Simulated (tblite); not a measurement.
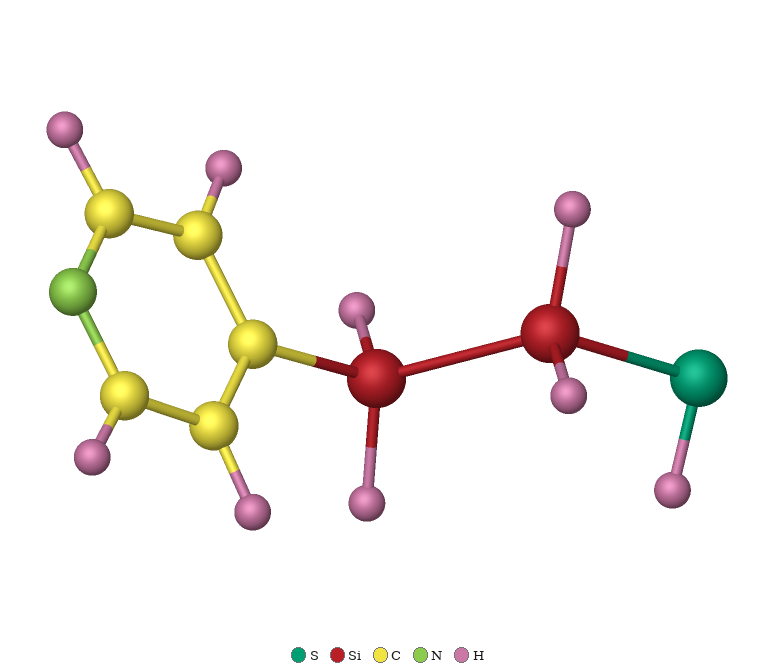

Figure made from data computed with tblite.

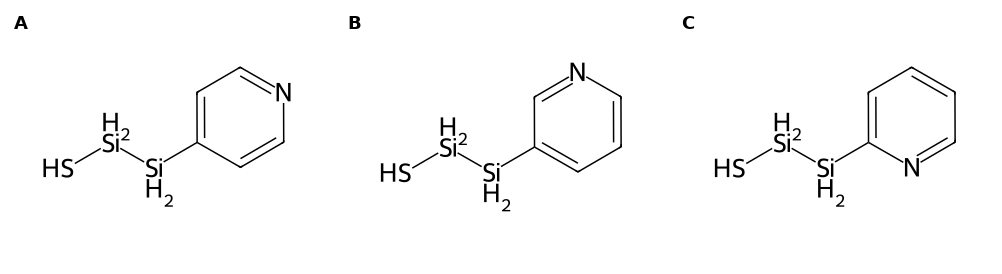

Which structural formula matches the 3D model?

A, `S[SiH2][SiH2]c1ccncc1`.

Timing: 3 timed runs behind this (inputs of 18 atoms) took 1.6 s of wall time each, on one thread of Arm Neoverse N1. The hosts were shared, so the times are rough.
